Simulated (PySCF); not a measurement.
Geometry relaxation, with input and output: C$_{4}$H$_{3}$N (charge +1)

The run: geometry relaxation of C$_{4}$H$_{3}$N, charge +1, multiplicity 2, SMILES [CH]=C=CC#[NH+]. Method and program: PBE0-D3(BJ)/def2-SVP geometry optimisation, gas phase (PySCF 2.14.0).

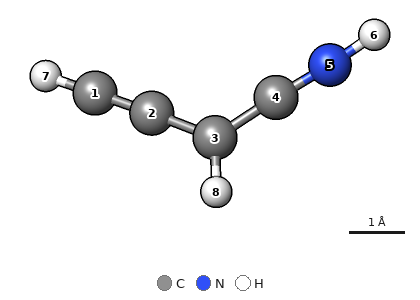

The starting structure (ball-and-stick view, seen at a tilt; atoms are numbered from 1 in the order of the input).

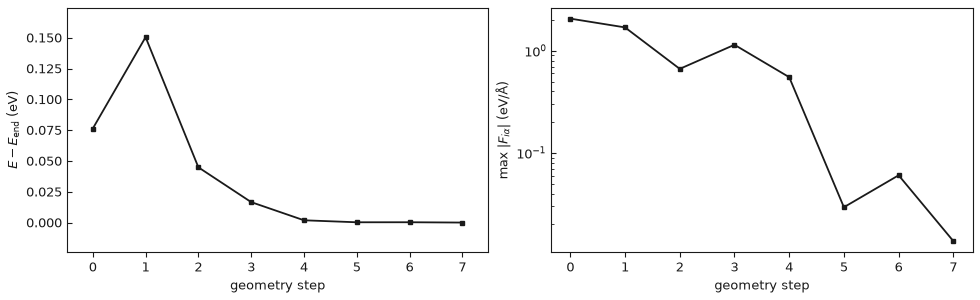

Progress of the relaxation, step by step (steps are counted from 0).

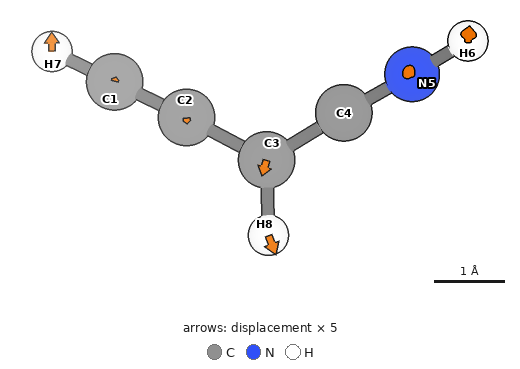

The starting structure with the displacements as orange arrows, magnified 5 times (ball-and-stick view, seen at a tilt). The two geometries are laid on each other by the best rigid fit. H8 moves most after the best rigid fit: 0.064 Å. Largest moves by element: H 0.064 Å, C 0.052 Å, N 0.051 Å. Among the contacts that change: C3–C4 1.350 → 1.391 Å, C1–H7 1.056 → 1.081 Å, N5–H6 1.000 → 1.014 Å, C1–C2 1.217 → 1.231 Å. Among the angles that change: C4–N5–H6 172.7° → 179.8°, C2–C3–H8 118.9° → 122.2°, C2–C3–C4 123.3° → 120.9°. The energy falls by 0.076 eV in 7 geometry steps. The largest force component goes from 2.1 to 0.014 eV/Å. (Atoms are counted from 1 in the order of the input.)

The input and output of the run follow.

Input
```
{"job": {"xc": "PBE0", "basis": "def2-SVP", "d3": "d3bj", "grid": 1, "kind": "geom"}, "charge": 1, "multiplicity": 2}
C     -1.522257    -0.788002     0.401738
C     -0.407682    -0.302040     0.449636
C      0.864016     0.214051     0.512887
C      1.162485     1.492500     0.197130
N      1.454001     2.573401    -0.110459
H      1.686527     3.534991    -0.253802
H     -2.486627    -1.217046     0.362718
H      1.676637    -0.431282     0.836996
```

The first line tells a small driver script what to run in PySCF; the rest is the geometry in Å.

Launched with:
```bash
OMP_NUM_THREADS=1 python <driver script> task.json out
```

Output
```
step   0  E = -208.15763944  max force = 0.040129
step   1  E = -208.15491430  max force = 0.032921
step   2  E = -208.15879525  max force = 0.012931
step   3  E = -208.15983290  max force = 0.022252
step   4  E = -208.16037458  max force = 0.010725
step   5  E = -208.16043400  max force = 0.000572
step   6  E = -208.16043312  max force = 0.001175
step   7  E = -208.16044240  max force = 0.000266
optimisation converged
```

Trajectory as extended XYZ (Å, eV, eV/Å), 8 frames, from step=0 to step=7
```
8
Properties=species:S:1:pos:R:3:forces:R:3 step=0 energy=-5664.25788
C    -1.5223   -0.7880    0.4017   -0.2710  -0.1257  -0.0061
C    -0.4077   -0.3020    0.4496    1.0926   0.6473  -0.0051
C     0.8640    0.2140    0.5129   -0.7054  -1.5984   0.3849
C     1.1625    1.4925    0.1971    0.4905   2.0635  -0.6578
N     1.4540    2.5734   -0.1105   -0.2948  -1.0935   0.3453
H     1.6865    3.5350   -0.2538    0.1749   0.7065  -0.1498
H    -2.4866   -1.2170    0.3627   -0.9530  -0.4144  -0.0412
H     1.6766   -0.4313    0.8370    0.4661  -0.1853   0.1297
8
Properties=species:S:1:pos:R:3:forces:R:3 step=1 energy=-5664.18372
C    -1.5017   -0.8078    0.2190   -0.1752  -0.0564  -0.0338
C    -0.3737   -0.3206    0.2859   -0.0113  -0.1076   0.0661
C     0.8958    0.1738    0.4179    0.1881   0.0052  -0.5157
C     1.1649    1.5220    0.2121   -0.5177  -1.6929   0.9787
N     1.3513    2.6446    0.3860    0.4948   1.6183  -0.6346
H     1.6253    3.5675    0.0660   -0.0204   0.2446   0.1331
H    -2.4955   -1.2357    0.1600    0.0777   0.0414  -0.0054
H     1.7594   -0.4625    0.6597   -0.0360  -0.0527   0.0116
8
Properties=species:S:1:pos:R:3:forces:R:3 step=2 energy=-5664.28933
C    -1.5156   -0.8109    0.2345    0.0335   0.0290  -0.0187
C    -0.3760   -0.3335    0.3105   -0.5053  -0.3133   0.0441
C     0.8996    0.1477    0.4377    0.3760   0.6649  -0.2110
C     1.1618    1.5227    0.2887   -0.1423  -0.3273   0.4575
N     1.3777    2.6629    0.2998    0.1395   0.0465  -0.4756
H     1.6266    3.6191    0.0226   -0.1441  -0.3794   0.2204
H    -2.5242   -1.2324    0.1682    0.4706   0.2029   0.0206
H     1.7761   -0.4945    0.6445   -0.2280   0.0766  -0.0373
8
Properties=species:S:1:pos:R:3:forces:R:3 step=3 energy=-5664.31757
C    -1.5077   -0.8126    0.2557    0.0723   0.0062   0.0203
C    -0.3785   -0.3401    0.3373    0.3803   0.3091   0.0098
C     0.8942    0.1719    0.4315   -0.3660  -0.5851   0.0514
C     1.1503    1.5201    0.3172    0.2461   1.1442  -0.1199
N     1.3928    2.6529    0.2297   -0.2011  -0.9599   0.0404
H     1.6179    3.6176    0.0381    0.0524   0.2880   0.0022
H    -2.4892   -1.2342    0.1915   -0.4140  -0.1730  -0.0351
H     1.7442   -0.4958    0.6028    0.2300  -0.0294   0.0309
8
Properties=species:S:1:pos:R:3:forces:R:3 step=4 energy=-5664.33231
C    -1.5171   -0.7944    0.3080   -0.0538  -0.0058   0.0086
C    -0.3819   -0.3239    0.3810    0.0295  -0.0475  -0.0203
C     0.8993    0.1572    0.4582    0.0262   0.0512   0.0367
C     1.1647    1.5105    0.2739   -0.1331  -0.5408   0.0287
N     1.4005    2.6253    0.1124    0.1257   0.5515  -0.0677
H     1.6104    3.6061   -0.0386    0.0014   0.0123   0.0088
H    -2.5146   -1.2078    0.2441    0.0125   0.0084   0.0031
H     1.7622   -0.4903    0.6687   -0.0084  -0.0292   0.0022
8
Properties=species:S:1:pos:R:3:forces:R:3 step=5 energy=-5664.33392
C    -1.5179   -0.7991    0.2959   -0.0078  -0.0057  -0.0031
C    -0.3804   -0.3322    0.3663   -0.0221  -0.0125   0.0043
C     0.8975    0.1573    0.4519    0.0204   0.0146  -0.0172
C     1.1604    1.5119    0.2732    0.0116  -0.0168   0.0279
N     1.4043    2.6328    0.1364   -0.0144   0.0116  -0.0294
H     1.6144    3.6153   -0.0080    0.0019  -0.0114   0.0124
H    -2.5155   -1.2130    0.2320    0.0240   0.0135   0.0040
H     1.7614   -0.4916    0.6586   -0.0136   0.0068   0.0011
8
Properties=species:S:1:pos:R:3:forces:R:3 step=6 energy=-5664.33390
C    -1.5105   -0.8009    0.3030    0.0040  -0.0013   0.0000
C    -0.3726   -0.3351    0.3704    0.0037   0.0060  -0.0014
C     0.9054    0.1562    0.4504    0.0121  -0.0141  -0.0027
C     1.1626    1.5110    0.2697   -0.0404   0.0604  -0.0045
N     1.3843    2.6357    0.1236    0.0340  -0.0603   0.0046
H     1.5931    3.6196   -0.0103   -0.0124   0.0064   0.0005
H    -2.5079   -1.2138    0.2424   -0.0030   0.0008   0.0023
H     1.7694   -0.4918    0.6567    0.0020   0.0020   0.0013
8
Properties=species:S:1:pos:R:3:forces:R:3 step=7 energy=-5664.33415
C    -1.5147   -0.7991    0.3068    0.0042   0.0019   0.0017
C    -0.3766   -0.3337    0.3726    0.0092   0.0030  -0.0049
C     0.9019    0.1567    0.4498   -0.0114  -0.0067   0.0056
C     1.1607    1.5108    0.2670    0.0001  -0.0137  -0.0036
N     1.3968    2.6315    0.1167    0.0003   0.0126   0.0022
H     1.6028    3.6164   -0.0129    0.0023   0.0095  -0.0021
H    -2.5125   -1.2106    0.2480   -0.0116  -0.0043   0.0015
H     1.7655   -0.4908    0.6583    0.0068  -0.0022  -0.0003
```

Key numbers

| quantity | value |
| --- | --- |
| outcome | converged |
| total energy | −208.160442 hartree |
| ⟨S²⟩ | 0.773 |
| point group | Cs |
| hardware | 1 CPU thread, shared host |
| wall time | 24 s |
| peak memory | 0.37 GiB |

Hardware: one thread of Intel Xeon Platinum 8488C. The machine was shared with other jobs.
